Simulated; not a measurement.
# RhCl3 monolayer in a perpendicular field

Aim: how the RhCl3 monolayer screens a field along its normal, and what the field does to its bands. A positive field points along +c.

Main program and level: unnamed code; plane-wave DFT, PBE-D3(BJ), built-in PAW (set soft_1); PAW set soft_1.

### Step 1. The starting structure

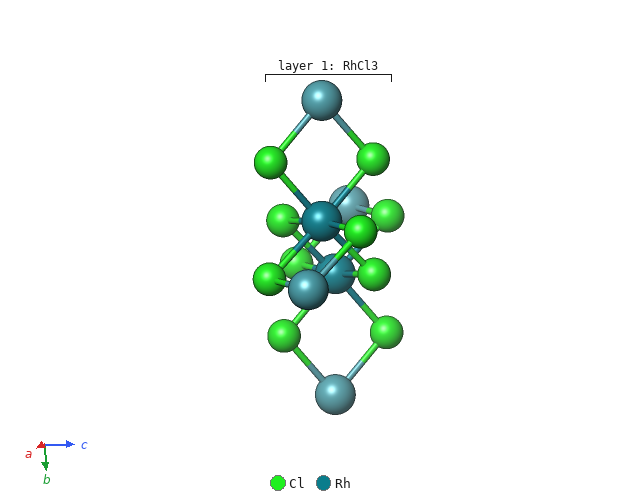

Start, viewed from the side, with the c axis across the page; chlorine green, rhodium blue. Some periodic images of atoms are drawn too.

The cell holds 8 atoms: 6 Cl and 2 Rh. Its edges and angles: a = 6.052 Å, b = 6.052 Å, c = 36.559 Å, α = 90.0°, β = 90.0°, γ = 120.0°. Vacuum lies along c.

### Step 2. Relaxation

The starting cell is a guess, so the in-plane lattice and the atoms are relaxed first, with the slab cut off from its images along the normal.

The input, input.yaml:

```yaml
crystal:
  lattice:
    - [6.0515, 0.0, 0.0]
    - [-3.02575, 5.240752731, 0.0]
    - [0.0, 0.0, 36.5594840013]
  atoms:
    - { symbol: Cl, position: [0.64, 0.0, 0.4622603535] }
    - { symbol: Cl, position: [0.0, 0.64, 0.4622603535] }
    - { symbol: Cl, position: [0.36, 0.36, 0.4622603535] }
    - { symbol: Rh, position: [0.3333333333, 0.6666666667, 0.5] }
    - { symbol: Rh, position: [0.6666666667, 0.3333333333, 0.5] }
    - { symbol: Cl, position: [0.36, 0.0, 0.5377396465] }
    - { symbol: Cl, position: [0.0, 0.36, 0.5377396465] }
    - { symbol: Cl, position: [0.64, 0.64, 0.5377396465] }
  periodic: [true, true, false]
kpoints:
  mp_grid: { grid: [6, 6, 1] }
hamiltonian:
  xc: pbe
  dispersion: d3bj
  pseudopotentials: { kind: paw, paw: { folder: soft_1 } }
scf:
  occupations: { method: fermi_dirac, width: 0.05 }
  convergence: { dr2_threshold: 1.0e-09 }
relax:
  f_tol: 0.004
  max_steps: 90
  cell: {}
output:
  write_potential: true
  write_density: true
  volumetric_format: npy
```

Run with:

```sh
dft run input.yaml --threads 2 --pin off --max-ram 3072MiB --backend cpu --events-out ev --progress --plain --runs-dir out
```

Numbers of over 12 decimals in the logs are rounded to 6 here.

Log:

```text
Warning: relax.cell: scf.convergence.dr2_threshold = 1e-9 eV is looser than the 4.91387113866e-10 eV advised for a relaxation that steers and ends on the stress (1e-10 eV for each atom of the cell: 8, times the square of relax.cell.stress_2d_tol = 0.05 N/m over 12.8 Å (the atoms' height at the walk's start and 5 Å past either face), 3.919e-2 GPa, over a crystal's default 0.05). What an SCF threshold leaves in a stress goes as its square root, and in the free energy as the threshold itself, and one threshold admits the most on a small cell: [figures from the program's tests cut] Set scf.convergence.dr2_threshold to 4.91387113866e-10 eV or tighter. [rest of the remark cut]
Engine: dft, aarch64-unknown-linux-gnu
Pseudopotentials: kind: paw
Pseudopotential: Cl, paw, valence charge 7, recommended cutoff 420 eV (normal), soft_1/Cl.paw
Pseudopotential: Rh, paw, valence charge 17, recommended cutoff 420 eV (normal), soft_1/Rh.paw
Functional definition: PBE
  parameter kappa = 0.804
  parameter beta = 0.066725
  exchange = pbe_x(kappa = kappa, mu = beta*pi^2/3)
  correlation = pbe_c(beta = beta)
Crystal: 8 atoms, lattice volume = 1159.463 Å³
Basis set: ecut = 420 eV, 22605 PW (Γ), exchange–correlation on 90×90×500 points (8 copies of the dense FFT grid, shifted against one another)
Bands: 46, of which v1, the nominal top of the filled ones, is band 38 counted from 1 (37 counted from 0)
Symmetry: 12 space group operations
Space group: P-31m (ITA 162), of the structure as read, at distance tolerance 1.1e-4 Å
k-points: 7 of 36
Non-local potential: Cl, projectors of the file, l = 0: 2, l = 1: 2, l = 2: 1
Non-local potential: Rh, projectors of the file, l = 0: 3, l = 1: 2, l = 2: 2, l = 3: 1
PAW form: soft (Blöchl's): semilocal exchange-correlation on the pseudo side does not see the compensation charge
PAW one-centre angular grid: Cl, 110 points (default); XC on 64 Gauss nodes
PAW one-centre angular grid: Rh, 590 points (default); XC on 64 Gauss nodes
Initial density: superposition of atomic densities (neutral atoms: chi_scale 0, normalization atom)
Initial wavefunctions: pseudopotential atomic-orbital guess
Functional: x = pbe(κ = 0.804, μ = 0.219515), c = pbe(β = 0.066725)
SCF iter   1: F=—  HF=-19291.375666 eV  |F-HF|=—  |Δ(HF+E_count)|=         —  Δρ=3.40e-2  dr2=1.15e1  ethr=3.10e-3  ⟨swp⟩=21.0  Hψ=2337  notcnv=0
preconditioner: auto → Resta (q_TF=auto, 1.732 Å⁻¹)  ε∞=1.7  [insulator: Δε(μ)=1.638 eV  Ē_g=9.815 eV  σ=0.050 eV  W_gap=1.00  n_scr=110 (ndim 8)  ℏωp=8.4 eV  f_vac=0.819  D(μ)=0.00/eV (n_scr^D=0)  ε∞_Penn≈1.7  vacuum switching on, ρ_ref=7.0e-3 e/Å³]
SCF iter   2: F=—  HF=-19291.944431 eV  |F-HF|=—  |Δ(HF+E_count)|=   5.69e-1  Δρ=2.94e-2  dr2=1.69e1  ethr=3.10e-3  ⟨swp⟩=6.9  Hψ=1040  notcnv=0  defer=2
SCF iter   3: F=—  HF=-19289.333938 eV  |F-HF|=—  |Δ(HF+E_count)|=    2.61e0  Δρ=1.12e-2  dr2=3.36e-1  ethr=3.10e-3  ⟨swp⟩=5.4  Hψ=941  notcnv=0
SCF iter   4: F=—  HF=-19289.291043 eV  |F-HF|=—  |Δ(HF+E_count)|=   4.29e-2  Δρ=1.54e-3  dr2=3.81e-2  ethr=4.42e-4  ⟨swp⟩=3.6  Hψ=620  notcnv=0  defer=2
SCF iter   5: F=—  HF=-19289.287104 eV  |F-HF|=—  |Δ(HF+E_count)|=   3.94e-3  Δρ=1.89e-4  dr2=4.06e-4  ethr=5.02e-5  ⟨swp⟩=3.4  Hψ=674  notcnv=0
SCF iter   6: F=—  HF=-19289.287380 eV  |F-HF|=—  |Δ(HF+E_count)|=   2.76e-4  Δρ=1.63e-4  dr2=2.82e-4  ethr=5.34e-7  ⟨swp⟩=3.4  Hψ=893  notcnv=0
SCF iter   7: F=—  HF=-19289.287287 eV  |F-HF|=—  |Δ(HF+E_count)|=   9.23e-5  Δρ=6.34e-5  dr2=3.96e-5  ethr=3.71e-7  ⟨swp⟩=2.6  Hψ=582  notcnv=0
SCF iter   8: F=—  HF=-19289.287231 eV  |F-HF|=—  |Δ(HF+E_count)|=   5.62e-5  Δρ=9.01e-6  dr2=1.34e-6  ethr=5.22e-8  ⟨swp⟩=2.7  Hψ=694  notcnv=0
SCF iter   9: F=—  HF=-19289.287163 eV  |F-HF|=—  |Δ(HF+E_count)|=   6.84e-5  Δρ=3.48e-6  dr2=1.27e-7  ethr=1.76e-9  ⟨swp⟩=3.1  Hψ=648  notcnv=0
SCF iter  10: F=—  HF=-19289.287163 eV  |F-HF|=—  |Δ(HF+E_count)|=  5.68e-10  Δρ=5.05e-7  dr2=3.19e-9  ethr=1.67e-10  ⟨swp⟩=3.0  Hψ=635  notcnv=0
SCF iter  11: F=-19289.287163 eV  HF=-19289.287163 eV  |F-HF|=1.46e-10  |Δ(HF+E_count)|=   1.83e-9  Δρ=1.43e-7  dr2=2.10e-10  ethr=1.32e-12  ⟨swp⟩=12.0  Hψ=2647  notcnv=0
SCF 1 converged in 11 iterations: F = -19289.287163 eV  dr2 = 2.10e-10
  greatest PAW one-centre occupation: 1.000 electrons in one spin orbital (limit 2), on the Rh atom at site 4 (counted from 0), in its partial waves of l = 0
relax step   1: F+E_penalty+E_count = -19289.28716271 eV  Δ(F+E_penalty+E_count) = +0.000e0 eV  max|allowed force component| = 4.664e-1 eV/Å  Δτ_max = 0.0000 Å  P = -1.279 N/m  Ω = 1159.463 Å³  fix = [c, alpha, beta]  reactions: c -0.000 N/m  (11 SCF iters, accepted)
Crystal: 8 atoms, lattice volume = 1147.290 Å³
Basis set: ecut = 420 eV, 22317 PW (Γ), exchange–correlation on 90×90×500 points (8 copies of the dense FFT grid, shifted against one another)
Initial density: handed on by an earlier stage of this run
Initial wavefunctions: those handed on with the density
iter 1 solved again at ethr=1.17e-4 eV; its pass at ethr=3.10e-3 eV (dr2=8.86e-2 eV) is discarded
SCF iter   1: F=—  HF=-19289.397788 eV  |F-HF|=—  |Δ(HF+E_count)|=         —  Δρ=4.34e-3  dr2=8.99e-2  ethr=1.17e-4  ⟨swp⟩=3.1  Hψ=1919  notcnv=0
preconditioner: auto → Resta (q_TF=auto, 1.735 Å⁻¹)  ε∞=1.8  [insulator: Δε(μ)=1.727 eV  Ē_g=9.546 eV  σ=0.050 eV  W_gap=1.00  n_scr=110 (ndim 8)  ℏωp=8.5 eV  f_vac=0.827  D(μ)=0.00/eV (n_scr^D=0)  ε∞_Penn≈1.8  vacuum switching on, ρ_ref=6.6e-3 e/Å³]
SCF iter   2: F=—  HF=-19289.376218 eV  |F-HF|=—  |Δ(HF+E_count)|=   2.16e-2  Δρ=1.90e-3  dr2=1.78e-2  ethr=1.17e-4  ⟨swp⟩=2.4  Hψ=483  notcnv=0
SCF iter   3: F=—  HF=-19289.375994 eV  |F-HF|=—  |Δ(HF+E_count)|=   2.24e-4  Δρ=1.03e-3  dr2=1.96e-2  ethr=2.35e-5  ⟨swp⟩=4.0  Hψ=798  notcnv=0
SCF iter   4: F=—  HF=-19289.372962 eV  |F-HF|=—  |Δ(HF+E_count)|=   3.03e-3  Δρ=2.63e-4  dr2=9.20e-4  ethr=2.35e-5  ⟨swp⟩=2.1  Hψ=524  notcnv=0
SCF iter   5: F=—  HF=-19289.372871 eV  |F-HF|=—  |Δ(HF+E_count)|=   9.15e-5  Δρ=5.55e-5  dr2=2.36e-5  ethr=1.21e-6  ⟨swp⟩=3.3  Hψ=677  notcnv=0
SCF iter   6: F=—  HF=-19289.372926 eV  |F-HF|=—  |Δ(HF+E_count)|=   5.57e-5  Δρ=1.50e-5  dr2=2.25e-6  ethr=3.10e-8  ⟨swp⟩=3.1  Hψ=728  notcnv=0
SCF iter   7: F=—  HF=-19289.372858 eV  |F-HF|=—  |Δ(HF+E_count)|=   6.80e-5  Δρ=4.08e-6  dr2=1.53e-7  ethr=2.95e-9  ⟨swp⟩=3.0  Hψ=712  notcnv=0
SCF iter   8: F=—  HF=-19289.372859 eV  |F-HF|=—  |Δ(HF+E_count)|=   2.15e-7  Δρ=7.78e-7  dr2=4.66e-9  ethr=2.01e-10  ⟨swp⟩=3.0  Hψ=713  notcnv=0
[...]
SCF iter   5: F=—  HF=-19289.404190 eV  |F-HF|=—  |Δ(HF+E_count)|=   4.17e-6  Δρ=2.62e-5  dr2=5.51e-6  ethr=2.28e-7  ⟨swp⟩=3.1  Hψ=666  notcnv=0
SCF iter   6: F=—  HF=-19289.404204 eV  |F-HF|=—  |Δ(HF+E_count)|=   1.40e-5  Δρ=5.25e-6  dr2=3.01e-7  ethr=7.25e-9  ⟨swp⟩=3.0  Hψ=734  notcnv=0
SCF iter   7: F=—  HF=-19289.404204 eV  |F-HF|=—  |Δ(HF+E_count)|=   2.62e-7  Δρ=1.33e-6  dr2=1.33e-8  ethr=3.96e-10  ⟨swp⟩=3.0  Hψ=692  notcnv=0
SCF iter   8: F=-19289.404204 eV  HF=-19289.404204 eV  |F-HF|=4.45e-9  |Δ(HF+E_count)|=   4.98e-8  Δρ=2.32e-7  dr2=5.11e-10  ethr=1.32e-12  ⟨swp⟩=9.4  Hψ=2884  notcnv=0
SCF 3 converged in 8 iterations: F = -19289.404204 eV  dr2 = 5.11e-10
relax step   3: F+E_penalty+E_count = -19289.40420414 eV  Δ(F+E_penalty+E_count) = -3.135e-2 eV  max|allowed force component| = 1.509e-2 eV/Å  Δτ_max = 0.0534 Å  P = -0.166 N/m  Ω = 1146.300 Å³  energy of the carried Pulay correction = +3.364e-4 eV  fix = [c, alpha, beta]  reactions: c -0.000 N/m  (8 SCF iters, accepted)
[...]
relax step   4: F+E_penalty+E_count = -19289.40563227 eV  Δ(F+E_penalty+E_count) = -1.428e-3 eV  max|allowed force component| = 2.847e-3 eV/Å  Δτ_max = 0.0053 Å  P = -0.083 N/m  Ω = 1141.246 Å³  energy of the carried Pulay correction = +4.665e-4 eV  fix = [c, alpha, beta]  reactions: c -0.000 N/m  (8 SCF iters, accepted)
[...]
relax step   5: F+E_penalty+E_count = -19289.40593291 eV  Δ(F+E_penalty+E_count) = -3.006e-4 eV  max|allowed force component| = 9.864e-4 eV/Å  Δτ_max = 0.0021 Å  P = +0.002 N/m  Ω = 1138.014 Å³  energy of the carried Pulay correction = +5.501e-4 eV  fix = [c, alpha, beta]  reactions: c +0.000 N/m  (7 SCF iters, accepted)
Initial wavefunctions: pseudopotential atomic-orbital guess (no wavefunctions were taken with the density)
iter 1 solved again at ethr=1.67e-6 eV; its pass at ethr=3.10e-3 eV (dr2=1.27e-3 eV) is discarded
SCF iter   1: F=—  HF=-19289.405353 eV  |F-HF|=—  |Δ(HF+E_count)|=         —  Δρ=1.13e-5  dr2=3.03e-7  ethr=1.67e-6  ⟨swp⟩=4.7  Hψ=3510  notcnv=0  defer=2
eigensolver tolerance schedule: the retry pair's looser diagonalisation over-reported the residual by 4189.94 of it (diagonalisation noise at an unbounded share of the residual, at the tolerance the schedule requests for it); recorded, not acted on — ethr = c·dr2/N_el stays at c = 1.0e-1
preconditioner: auto → Resta (q_TF=auto, 1.738 Å⁻¹)  ε∞=1.8  [insulator: Δε(μ)=1.731 eV  Ē_g=9.590 eV  σ=0.050 eV  W_gap=1.00  n_scr=110 (ndim 8)  ℏωp=8.5 eV  f_vac=0.825  D(μ)=0.00/eV (n_scr^D=0)  ε∞_Penn≈1.8  vacuum switching on, ρ_ref=6.7e-3 e/Å³]
SCF iter   2: F=—  HF=-19289.405375 eV  |F-HF|=—  |Δ(HF+E_count)|=   2.16e-5  Δρ=5.46e-6  dr2=1.37e-7  ethr=3.99e-10  ⟨swp⟩=4.9  Hψ=1200  notcnv=0  defer=1
SCF iter   3: F=—  HF=-19289.405375 eV  |F-HF|=—  |Δ(HF+E_count)|=   4.06e-8  Δρ=3.39e-6  dr2=6.93e-8  ethr=1.81e-10  ⟨swp⟩=3.1  Hψ=643  notcnv=0  defer=1
SCF iter   4: F=—  HF=-19289.405375 eV  |F-HF|=—  |Δ(HF+E_count)|=   1.15e-8  Δρ=1.55e-6  dr2=8.84e-9  ethr=9.12e-11  ⟨swp⟩=3.3  Hψ=581  notcnv=0  defer=1
SCF iter   5: F=—  HF=-19289.405375 eV  |F-HF|=—  |Δ(HF+E_count)|=   4.22e-9  Δρ=9.69e-7  dr2=3.07e-9  ethr=1.16e-11  ⟨swp⟩=2.4  Hψ=489  notcnv=0  defer=1
SCF iter   6: F=-19289.405375 eV  HF=-19289.405375 eV  |F-HF|=2.58e-10  |Δ(HF+E_count)|=   2.76e-9  Δρ=3.31e-7  dr2=2.77e-10  ethr=1.32e-12  ⟨swp⟩=28.0  Hψ=3198  notcnv=0
SCF 6 converged in 6 iterations: F = -19289.405375 eV  dr2 = 2.77e-10
relax step   6: F+E_penalty+E_count = -19289.40537465 eV  Δ(F+E_penalty+E_count) = +5.583e-4 eV  max|allowed force component| = 1.073e-3 eV/Å  Δτ_max = 0.0000 Å  P = +0.002 N/m  Ω = 1138.014 Å³  fix = [c, alpha, beta]  reactions: c +0.000 N/m  stress off target by 2.01e-3 N/m on what of the cell is left free  SCF on the basis re-selected at this cell (its energy is not comparable with the rows above)  (6 SCF iters)
basis re-selected at this cell: Δ(F+E_penalty+E_count) = +5.583e-4 eV, ΔP = +0.000 N/m vs the last step (what re-selecting the basis moved, of the pressure what is left beyond the Pulay correction that the steps carried, after the strain that the cell walked since its last selection, with what the two solves' SCF thresholds leave and, on support functions, any second-order correction that the steps lacked; it is no m [...]
WARN: The output density's exchange-correlation potential varies sharply where the density is thin. Do not read a vacuum level from v_tot or v_xc, or from such a field of the output density. On a cell that repeats whose density bears no net charge and no dipole along the vacuum's axis use v_es (v_loc + v_h of the components); under efield.dipole_correction with no amplitude use v_es + v_field, which holds any externa [...]
SCF converged after 6 iterations
Free energy (F): -19289.405375 eV
Harris-Foulkes:  -19289.405375 eV  (|F-HF|=2.58e-10)
Internal energy: -19289.405375 eV  (E = F + TS)
E sigma→0 (E₀):  -19289.405375 eV
Entropy (-TS):   -0.000000 eV (-0.000 meV/atom)
Fermi energy:    -5.721881 eV
--- Per-component energies (eV) ---
  E_band       = -1673.383840
  E_kinetic    = 1985.379714
  E_local      = -139225.794897  (includes V_loc(G=0)·N_el)
  E_nonlocal   = 785.222546
  E_hartree    = 68287.063119
  E_xc         = -1044.317693
  E_vxc        = -1200.014957  (∫ρ·V_xc dr)
  E_paw        = -11160.266721  (= ΣΔE_a)
  E_vpaw       = -592.302291  (= ΣTr[D̂ρ^β])
  E_aug_tail   = 0.000997  (compensation charges beyond the density's cutoff)
  E_ewald      = 61084.744099
  E_disp       = -1.436538  (pairwise vdW)
  E_smearing   = -0.000000  (= −TS)
  E_closure    = 0.000000  (closes the sum)
  Σ components = -19289.405375   (vs F -19289.405375, Δ=0.00e0)
--- Forces (eV/Å), atoms counted from 1 ---
  atom   1  Cl    -0.00009153    -0.00000000    -0.00107277
  atom   2  Cl     0.00004576    -0.00007927    -0.00107277
  atom   3  Cl     0.00004576     0.00007927    -0.00107277
  atom   4  Rh     0.00000000     0.00000000    -0.00000000
  atom   5  Rh     0.00000000    -0.00000000     0.00000000
  atom   6  Cl     0.00009153     0.00000000     0.00107277
  atom   7  Cl    -0.00004576     0.00007927     0.00107277
  atom   8  Cl    -0.00004576    -0.00007927     0.00107277
  max |Σ_I F_I| component: 2.67e-18 eV/Å
--- 2D stress c σ (N/m, compression-positive) ---
        0.002010       0.000000      -0.000000
       -0.000000       0.002010       0.000000
       -0.000000       0.000000       0.000000
  P = ½ c Tr σ = 0.0020 N/m
--- Band table (eV; the first three rows and the last of 7) ---
  k-point 0: bands = [... 34 lower, -7.1989, -6.9628, -6.7448, -6.7448, -4.7813, -4.7813, -4.4903, -4.4903, ... 4 higher]
  k-point 1: bands = [... 34 lower, -7.0998, -6.8693, -6.7709, -6.7110, -4.7866, -4.7619, -4.6193, -4.5142, ... 4 higher]
  k-point 2: bands = [... 34 lower, -7.1120, -6.8262, -6.7279, -6.6041, -4.7850, -4.7794, -4.6802, -4.5916, ... 4 higher]
  k-point 6: bands = [... 34 lower, -7.0385, -6.8925, -6.6981, -6.6981, -4.8094, -4.7076, -4.7076, -4.4915, ... 4 higher]
  the weakly bound empty levels are not read free of the cell's end (no_gap_told)
--- Relaxed structure (5 steps of the walk, 5 accepted, 1 SCFs on fresh bases) ---
  F+E_penalty+E_count = -19289.40537465 eV   max|allowed force component| = 1.073e-3 eV/Å   (the final SCF, on the basis selected at the relaxed cell)
  cell:  # Å, volume = 1138.0144 Å³
    - [5.995267, 0.0, 0]
    - [-2.997634, 5.192054, 0]
    - [0, 0, 36.5594840013]
  atoms:
    - { symbol: Cl, position: [0.649498, -8.482042819718569e-19, 0.464023] }
    - { symbol: Cl, position: [-5.551115123125783e-17, 0.649498, 0.464023] }
    - { symbol: Cl, position: [0.350502, 0.350502, 0.464023] }
    - { symbol: Rh, position: [0.333333, 0.666667, 0.5] }
    - { symbol: Rh, position: [0.666667, 0.333333, 0.5] }
    - { symbol: Cl, position: [0.350502, -8.482042819718629e-19, 0.535977] }
    - { symbol: Cl, position: [2.7755575615628914e-17, 0.350502, 0.535977] }
    - { symbol: Cl, position: [0.649498, 0.649498, 0.535977] }
```

The job ended after 67 s (2 threads of Arm Neoverse V2, shared host; peak memory 1.3 GiB; 2.2 min of CPU time).

The steps of the relaxation:

```
step  energy less that of the first step (eV)  largest force component (eV/Å)  volume (Å³)
   1                                   0.0000                          0.4664      1159.46
   2                                  -0.0857                          0.2148      1147.29
   3                                  -0.1170                          0.0151      1146.30
   4                                  -0.1185                          0.0028      1141.25
   5                                  -0.1188                          0.0010      1138.01
  6*                                  -0.1182                          0.0011      1138.01
```

Relaxation steps marked * repeat the geometry before them on a plane-wave basis chosen anew for their cell, so energy and pressure can jump there.

The run keeps the 12 symmetry operations that it works with, so distortions that break them were not tested.

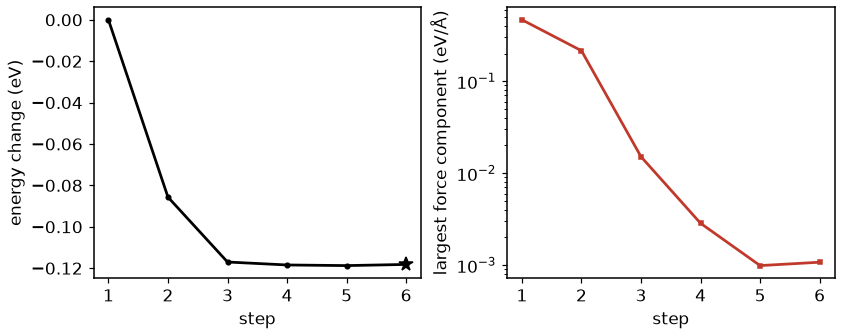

Energy and largest force along the relaxation. Stars mark steps on a basis chosen anew.

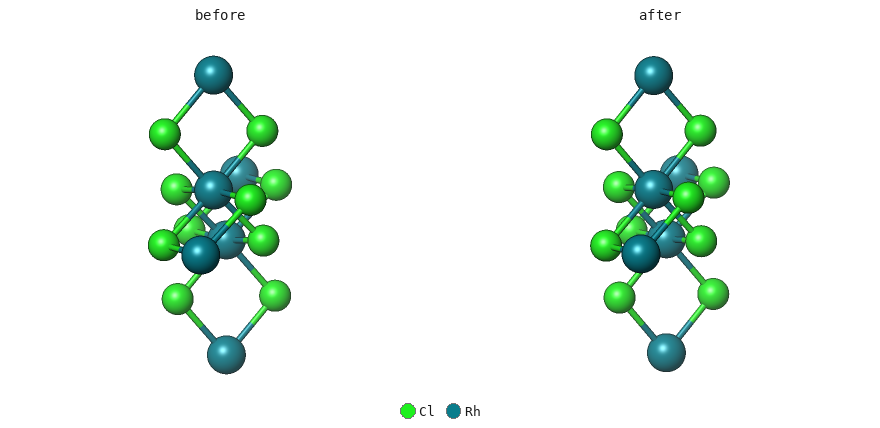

Before and after, at one scale.

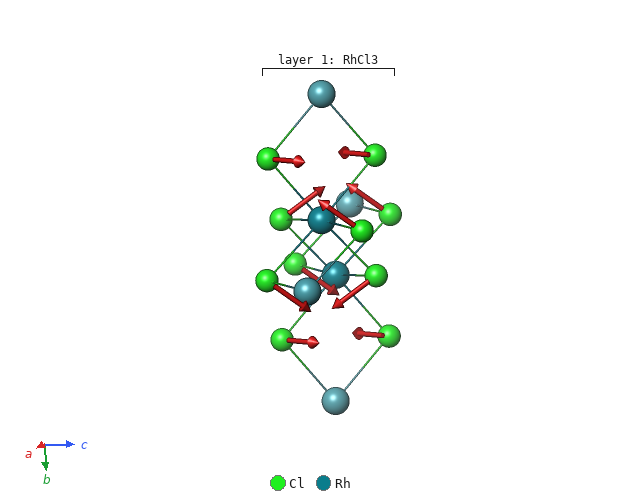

Displacements in the relaxation, exaggerated, measured against the changing cell; the longest in the cell stands for 0.09 Å. Some periodic images of atoms are drawn too.

```
cell as run  before  after  change
      a (Å)   6.052  5.995  -0.9 %
      b (Å)   6.052  5.995  -0.9 %
```

The atoms that moved most (Å, along periodic axes as changes of fractional coordinates times the final cell, across vacuum about the mean position):

```
atom      dx      dy      dz  length
 Cl6  -0.057   0.000  -0.064   0.086
 Cl8   0.028   0.049  -0.064   0.086
 Cl7   0.028  -0.049  -0.064   0.086
 Cl1   0.057   0.000   0.064   0.086
 Cl3  -0.028  -0.049   0.064   0.086
 Cl2  -0.028   0.049   0.064   0.086
```

The lattice constant a goes from 6.052 to 5.995 Å.

(Part 1 of 2 ends here.)

[Logs are printed without paths, hosts, clocks, repeated set-up lines and the standing remarks that a program may print on its own settings, such as how far it seeks lower states.]

[Hosts, paths, dates, database ids (printed as entryN), source tags and the programs' standing remarks are cut or masked in the printed files.]

[Maps of the electrostatic potential energy from the program leave out the sawtooth potential of an applied field or a dipole correction, so their vacuum need not be flat; planar profiles and work functions include it.]
